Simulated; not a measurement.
## SbS₃: single-point calculation

SbS₃ (I4/mmm, 4 atoms in the cell), computed with DFT, PBE, plane waves, PAW, no spin polarisation.

The structure was built on a prototype by a generator; it need not be a known phase. Figures and captions count atoms from 1; the log counts them from 0 in places.

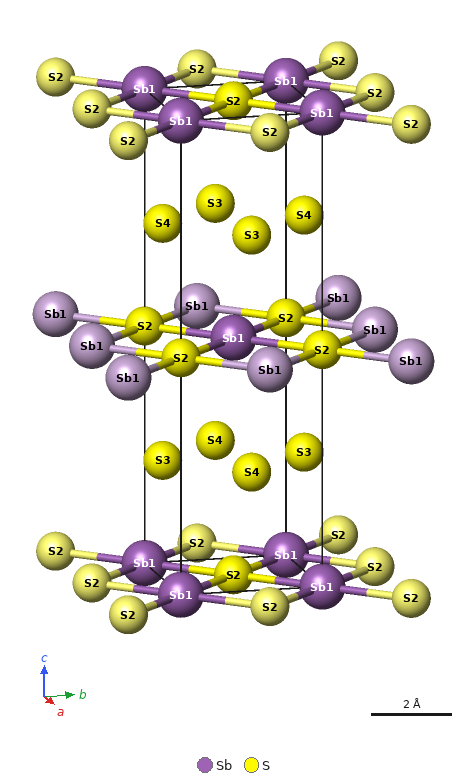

The structure as given in the input (ball-and-stick view of the cell 2 times as large as that of the calculation, set on its symmetry axes, seen slightly off an axis; neighbours outside the cell are drawn fainter; atoms are numbered from 1 in the order of the input).

**The input**
```yaml
crystal:
  lattice:
    - [-1.8485054775, 1.8485054775, 6.1576022861]
    - [1.8485054775, -1.8485054775, 6.1576022861]
    - [1.8485054775, 1.8485054775, -6.1576022861]
  atoms:
    - { symbol: Sb, position: [0.0, 0.0, 0.0] }
    - { symbol: S, position: [0.5, 0.5, 0.0] }
    - { symbol: S, position: [0.25, 0.75, 0.5] }
    - { symbol: S, position: [0.75, 0.25, 0.5] }
basis:
  ecutwfc: 420
kpoints:
  mp_grid: { grid: [18, 18, 18] }
hamiltonian:
  xc: pbe
scf:
  occupations: { method: gaussian, width: 0.2 }
output:
  forces: true
  eigenvalues: true
  stress: true
```

Command:
```bash
dft run input.yaml --threads 1 --pin off --max-ram 2560MiB --backend cpu --events-out ev --progress --plain --runs-dir out
```

**Output**
```
basis.fft_grid_basis auto: the FFT boxes are laid along the combinations [[1, 0, 1], [0, 1, 1], [0, 0, 1]] of the cell's own vectors, 3.697, 3.697 and 6.690 Å long. The dense box has 25×25×45 points. Along the cell's own vectors, as sized, it would have 45×45×45, 3.24 times as many. Of the 16 symmetry operations that the crystal satisfies within crystal.symmetry.tolerance (time reversal apart; of a slab, those that keep its plane) the dense box along the cell's own vectors carries 16, and the one as laid loses 12 of those. basis.fft_grid_basis: typed keeps the cell's own vectors: state it where this run's energies or levels are differenced outside the engine with another run's, or held beside a run that keeps those vectors.
Engine: dft, x86_64-unknown-linux-gnu
Pseudopotentials: kind: paw
Pseudopotential: Sb, paw, valence charge 15, recommended cutoff 420 eV (normal), Sb.paw
Pseudopotential: S, paw, valence charge 6, recommended cutoff 420 eV (normal), S.paw
Functional definition: PBE
  parameter kappa = 0.804
  parameter beta = 0.06672455060314922
  exchange = pbe_x(kappa = kappa, mu = beta*pi^2/3)
  correlation = pbe_c(beta = beta)
Crystal: 4 atoms, lattice volume = 84.161 Å³
Basis set: ecut = 420 eV, 1657 PW (Γ), FFT grids on a1+a3, a2+a3, a3, exchange–correlation on 50×50×90 points (8 copies of the dense FFT grid, shifted against one another)
Bands: 21, of which v1, the nominal top of the filled ones, is band 17 counted from 1 (16 counted from 0)
Symmetry: 16 space group operations
Space group: I4/mmm (ITA 139), of the structure as read, at distance tolerance 4.4e-5 Å
k-points: 480 of 5832
Non-local potential: Sb, projectors of the file, l = 0: 2, l = 1: 2, l = 2: 2, l = 3: 2
Non-local potential: S, projectors of the file, l = 0: 2, l = 1: 2, l = 2: 2
PAW form: soft (Blöchl's): semilocal exchange-correlation on the pseudo side does not see the compensation charge
PAW one-centre angular grid: Sb, 590 points (default); XC on 64 Gauss nodes
PAW one-centre angular grid: S, 110 points (default); XC on 64 Gauss nodes
Initial density: superposition of atomic densities (neutral atoms: chi_scale 0, normalization atom), corrected by the library's trained network
Initial wavefunctions: pseudopotential atomic-orbital guess
Functional: x = pbe(κ = 0.804, μ = 0.2195149727645171), c = pbe(β = 0.06672455060314922)
SCF iter   1: F=—  HF=-9188.985132 eV  |F-HF|=—  |Δ(HF+E_count)|=         —  Δρ=3.52e-3  dr2=3.22e-2  ethr=1.77e-3  ⟨swp⟩=5.6  Hψ=49399  notcnv=0
preconditioner: auto → Kerker (q_TF=auto, 2.334 Å⁻¹)  [metal: Δε(μ)=0.004 eV  Ē_g=8.471 eV  σ=0.200 eV  W_gap=0.01  n_scr=20 (ndim 8)  ℏωp=19.4 eV  f_vac=0.000  D(μ)=1.83/eV (n_scr^D=10)]
SCF iter   2: F=—  HF=-9188.980941 eV  |F-HF|=—  |Δ(HF+E_count)|=   4.19e-3  Δρ=2.18e-3  dr2=1.40e-2  ethr=9.75e-5  ⟨swp⟩=1.2  Hψ=14061  notcnv=0
SCF iter   3: F=—  HF=-9188.978635 eV  |F-HF|=—  |Δ(HF+E_count)|=   2.31e-3  Δρ=5.29e-4  dr2=4.63e-4  ethr=4.24e-5  ⟨swp⟩=1.8  Hψ=13090  notcnv=0
SCF iter   4: F=—  HF=-9188.978535 eV  |F-HF|=—  |Δ(HF+E_count)|=   9.99e-5  Δρ=2.41e-4  dr2=1.84e-4  ethr=1.40e-6  ⟨swp⟩=2.5  Hψ=16604  notcnv=0
SCF iter   5: F=—  HF=-9188.978493 eV  |F-HF|=—  |Δ(HF+E_count)|=   4.20e-5  Δρ=8.95e-5  dr2=1.22e-5  ethr=5.56e-7  ⟨swp⟩=2.3  Hψ=15279  notcnv=0
SCF iter   6: F=—  HF=-9188.978374 eV  |F-HF|=—  |Δ(HF+E_count)|=   1.19e-4  Δρ=2.29e-5  dr2=6.00e-7  ethr=3.71e-8  ⟨swp⟩=2.5  Hψ=18529  notcnv=0
SCF iter   7: F=-9188.978374 eV  HF=-9188.978374 eV  |F-HF|=1.22e-8  |Δ(HF+E_count)|=   7.33e-8  Δρ=6.02e-6  dr2=2.40e-8  ethr=3.03e-10  ⟨swp⟩=6.8  Hψ=49576  notcnv=0
SCF 1 converged in 7 iterations: F = -9188.978374 eV  dr2 = 2.40e-8
  greatest PAW one-centre occupation: 0.996 electrons in one spin orbital (limit 2), on the Sb atom at site 0 (counted from 0), in its partial waves of l = 2
SCF converged after 7 iterations
Free energy (F): -9188.978374 eV
Harris-Foulkes:  -9188.978374 eV  (|F-HF|=1.22e-8)
Internal energy: -9188.937551 eV  (E = F + TS)
E sigma→0 (E₀):  -9188.957963 eV
Entropy (-TS):   -0.040823 eV (-10.206 meV/atom)
Fermi energy:    8.173301 eV
--- Per-component energies (eV) ---
  E_band       = -171.563770
  E_kinetic    = 519.911642
  E_local      = -2044.415271  (includes V_loc(G=0)·N_el)
  E_nonlocal   = 448.385509
  E_hartree    = 882.670210
  E_xc         = -426.892616
  E_vxc        = -354.738946  (∫ρ·V_xc dr)
  E_paw        = -6374.190873  (= ΣΔE_a)
  E_vpaw       = -506.041644  (= ΣTr[D̂ρ^β])
  E_aug_tail   = 0.000003  (compensation charges beyond the density's cutoff)
  E_ewald      = -2194.406157
  E_smearing   = -0.040823  (= −TS)
  E_closure    = -0.000000  (closes the sum)
  Σ components = -9188.978374   (vs F -9188.978374, Δ=0.00e0)
--- Forces (eV/Å), atoms counted from 1 ---
  atom   1  Sb     0.00000000     0.00000000     0.00000000
  atom   2  S     -0.00000000     0.00000000     0.00000000
  atom   3  S      0.00000000     0.00000000     0.00000000
  atom   4  S      0.00000000    -0.00000000     0.00000000
  max |Σ_I F_I| component: 8.67e-19 eV/Å
--- Stress (GPa, compression-positive) ---
        0.004294       0.000000       0.000000
        0.000000       0.004294       0.000000
        0.000000      -0.000000       0.184925
  P = ⅓ Tr σ = 0.0645 GPa (0.645 kbar)
--- Band table (eV; the first three rows and the last of 480) ---
  k-point 0: bands = ["-21.8730", "-21.8696", "-21.8515", "-21.8418", "-21.8418", "-7.1850", "-6.0703", "-1.1139", "1.7814", "2.1429", "3.7031", "3.7031", "4.1677", "4.1677", "6.9748", "8.2218", "9.9904", "10.9058", "10.9058", "12.0490", "13.5842"]
  k-point 1: bands = ["-21.8723", "-21.8684", "-21.8523", "-21.8420", "-21.8420", "-7.1293", "-6.0206", "-1.2640", "1.3253", "2.2039", "3.5763", "4.0650", "4.2864", "4.4189", "7.0005", "8.2019", "9.9671", "10.4090", "10.9396", "12.1368", "12.8192"]
  k-point 2: bands = ["-21.8703", "-21.8649", "-21.8544", "-21.8426", "-21.8425", "-6.9633", "-5.8734", "-1.6407", "0.5601", "2.3857", "3.2420", "3.7921", "5.0967", "5.4193", "7.0667", "8.1140", "9.2487", "9.8589", "11.0393", "11.2936", "12.3926"]
  k-point 479: bands = ["-21.8730", "-21.8696", "-21.8515", "-21.8418", "-21.8418", "-6.8524", "-6.5191", "-1.1165", "1.6060", "3.4927", "3.4927", "4.0685", "4.4388", "4.4388", "4.6471", "8.4347", "9.8690", "10.9340", "10.9340", "11.4371", "12.7871"]
```

**Results in brief**

| quantity | value |
| --- | --- |
| outcome | converged |
| space group (tolerance 0.01 Å) | I4/mmm (139) |
| electrons treated | 33 |
| free energy | −9188.9784 eV |
| Fermi energy | 8.173 eV |
| gap on the k-point mesh | none (metallic) |
| pressure | 0.06 GPa |
| largest force (length of the vector) | under 0.001 eV/Å |
| hardware | 1 thread of Intel Xeon @ 2.50GHz (Skylake/Cascade Lake), 192 GiB of memory available, shared host |
| wall time | 72 s |
| peak memory | 0.88 GiB |

**Remarks**

Settings chosen away from the usual ones: scf.occupations.width set to 0.2 (from 0.1). These settings are looser than, or depart from, a standard set-up, so the numbers are not reference values for this system. The cell holds an odd number of electrons but the run has no spin polarisation, so it comes out as a metal.
